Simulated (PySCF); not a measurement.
## Run report: C$_{8}$H$_{18}$Si, NMR shielding calculation

- system: C$_{8}$H$_{18}$Si, SMILES CC[C@@H](C)[C@H]1CC[C@H]1[SiH3]
- method: GIAO PBE0/pcSseg-1 NMR shielding, non-relativistic, gas phase (PySCF 2.14.0)

The geometry comes from this level: GFN2-xTB. Figures and captions count atoms from 1; the log counts them from 0 in places.

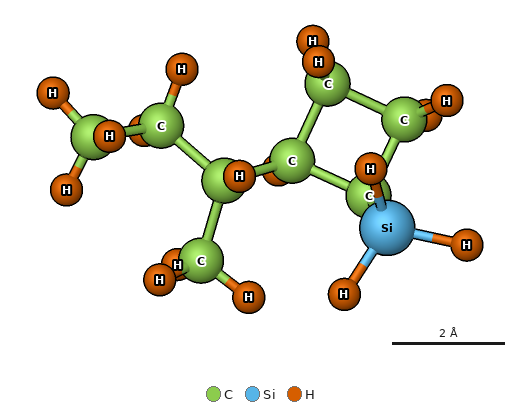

Fig. 1: The structure as given in the input (ball-and-stick view, seen at a tilt). Bond lengths as drawn: C–C 1.52 to 1.55 Å, C–H 1.09 to 1.10 Å, C–Si 1.90 Å and H–Si 1.46 to 1.47 Å.

## The input
```
{"job": {"kind": "nmr", "xc": "PBE0", "basis": "pcSseg-1"}, "charge": 0, "multiplicity": 1}
C      2.639555     0.240184     1.851500
C      1.683142    -0.606582     1.019583
C      0.738611     0.223321     0.140930
C      1.507149     1.028138    -0.905340
C     -0.262816    -0.692667    -0.554842
C     -1.192952    -1.560316     0.307065
C     -2.326868    -1.282272    -0.683805
C     -1.515716    -0.091903    -1.233346
Si    -2.182499     1.570312    -0.600568
H      3.205535    -0.392271     2.532274
H      2.088430     0.969650     2.441388
H      3.345811     0.770018     1.218069
H      2.259208    -1.284209     0.384530
H      1.081972    -1.219731     1.694068
H      0.188426     0.917991     0.785906
H      2.182777     0.379447    -1.459863
H      2.090148     1.818976    -0.441608
H      0.816992     1.484488    -1.610297
H      0.282539    -1.321462    -1.266230
H     -0.906546    -2.601636     0.446235
H     -1.383047    -1.107539     1.279045
H     -2.443684    -2.083168    -1.413241
H     -3.302205    -1.059306    -0.253767
H     -1.451375    -0.064839    -2.324408
H     -2.375313     1.542414     0.851567
H     -3.489284     1.768972    -1.235376
H     -1.297883     2.680413    -0.957305
```

The first line tells a small driver script what to run in PySCF; the rest is the geometry in Å.

Run as:
```bash
OMP_NUM_THREADS=1 python <driver script> task.json out
```

## The program's output
```
coarse grid: 21472 points
cycle   1  E = -604.4658096406  dE =  7.958e-01  |g| = 4.838e-01  |ddm| = 4.476e+00
cycle   2  E = -604.4461942046  dE =  1.962e-02  |g| = 5.664e-01  |ddm| = 1.026e+00
cycle   3  E = -604.5310102995  dE = -8.482e-02  |g| = 5.022e-02  |ddm| = 6.119e-01
cycle   4  E = -604.5314357077  dE = -4.254e-04  |g| = 2.691e-02  |ddm| = 8.042e-02
cycle   5  E = -604.5316070015  dE = -1.713e-04  |g| = 5.740e-03  |ddm| = 3.044e-02
cycle   6  E = -604.5316146606  dE = -7.659e-06  |g| = 9.472e-04  |ddm| = 6.416e-03
final grid: 198288 points
cycle   7  E = -604.5879358760  dE = -7.370e-05  |g| = 1.103e-02  |ddm| = 4.402e-02
cycle   8  E = -604.5879199892  dE =  1.589e-05  |g| = 1.353e-02  |ddm| = 2.423e-02
cycle   9  E = -604.5879678997  dE = -4.791e-05  |g| = 8.472e-04  |ddm| = 1.413e-02
cycle  10  E = -604.5879680495  dE = -1.498e-07  |g| = 3.151e-04  |ddm| = 1.208e-03
cycle  11  E = -604.5879680732  dE = -2.371e-08  |g| = 5.290e-05  |ddm| = 3.311e-04
cycle  12  E = -604.5879680738  dE = -6.246e-10  |g| = 1.698e-05  |ddm| = 8.308e-05
```

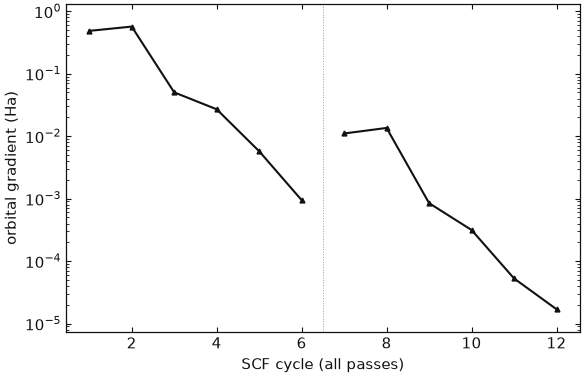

Fig. 2: Convergence of the self-consistent field: orbital gradient against the SCF cycle. The dotted line marks the change from a coarse to the final integration grid. The first 6 cycles use a coarse grid, the final grid takes over at cycle 7, and the field converges after 12 cycles in all.

```
converged SCF energy = -604.5879680738

GIAO shielding tensors (ppm)
atom      isotropic    diamagn.    paramagn.     s11        s22        s33       span
  0 C      172.712     245.574     -72.862    159.286    171.695    187.155     27.868
  1 C      157.202     247.944     -90.741    143.076    156.993    171.539     28.463
  2 C      142.252     247.839    -105.587    125.756    143.132    157.869     32.113
  3 C      168.734     249.503     -80.769    151.147    168.067    186.988     35.841
  4 C      142.505     247.642    -105.138    124.254    143.078    160.182     35.929
  5 C      160.709     249.495     -88.786    148.488    153.392    180.247     31.759
  6 C      166.398     255.182     -88.784    154.254    167.094    177.846     23.592
  7 C      166.746     253.036     -86.290    153.617    159.756    186.864     33.247
  8 Si     424.842     880.752    -455.910    398.244    406.120    470.162     71.919
  9 H       30.539      27.172       3.368     25.617     27.561     38.440     12.824
 10 H       31.099      30.003       1.096     26.449     29.583     37.265     10.815
 11 H       30.572      29.513       1.058     25.454     30.032     36.229     10.775
 12 H       31.118      33.079      -1.961     26.328     31.029     35.997      9.669
 13 H       30.199      33.261      -3.062     23.924     32.431     34.242     10.318
 14 H       30.775      35.893      -5.118     27.145     30.675     34.507      7.362
 15 H       31.583      32.614      -1.031     28.280     28.515     37.954      9.674
 16 H       30.511      32.223      -1.712     25.725     28.822     36.985     11.260
 17 H       30.579      33.152      -2.573     25.304     31.127     35.306     10.002
 18 H       29.674      35.326      -5.652     26.561     30.390     32.072      5.512
 19 H       29.699      31.878      -2.179     25.120     27.701     36.275     11.155
 20 H       29.925      32.859      -2.934     27.182     29.180     33.412      6.229
 21 H       29.488      31.753      -2.265     26.214     26.363     35.886      9.672
 22 H       30.237      31.289      -1.053     25.900     27.842     36.968     11.069
 23 H       29.670      32.741      -3.071     26.388     26.928     35.695      9.307
 24 H       27.774      30.526      -2.752     24.286     27.048     31.987      7.701
 25 H       28.098      29.379      -1.281     24.535     25.583     34.177      9.642
 26 H       27.749      30.329      -2.580     23.408     27.298     32.541      9.133
```

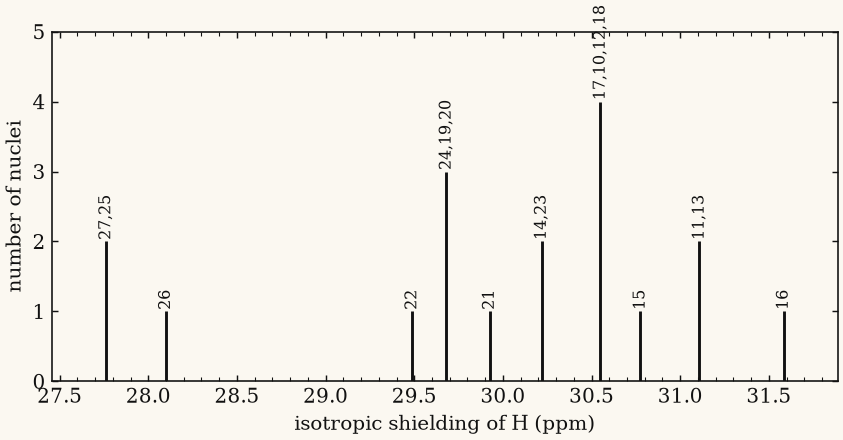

Fig. 3: Isotropic shieldings of the hydrogen nuclei in this fixed geometry, labelled by atom number; shielding grows to the right, so chemical shift grows to the left. The least shielded is H27 (27.7 ppm), the most shielded H16 (31.6 ppm).

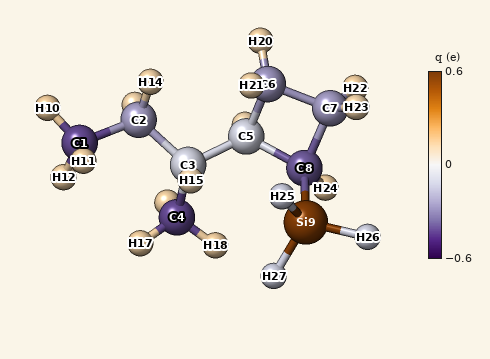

Fig. 4: IAO charges, as the colour of each atom (ball-and-stick view, seen at a tilt; atoms are numbered from 1 in the order of the input). By element: C −0.42 to −0.10, Si +0.57 and H −0.12 to +0.14 e.

## Key numbers

| quantity | value |
| --- | --- |
| outcome | converged |
| total energy | −604.587968 hartree |
| HOMO | −7.93 eV |
| LUMO | 1.04 eV |
| dipole moment | 0.85 D |
| isotropic shielding, C | 142.3 to 172.7 ppm |
| isotropic shielding, Si | 424.8 ppm |
| isotropic shielding, H | 27.7 to 31.6 ppm |
| hardware | 1 CPU thread, shared host |
| wall time | 3.3 min |
| peak memory | 1.2 GiB |

Hardware used: one thread of Intel Xeon at 2.5 GHz. The machine was shared with other jobs.
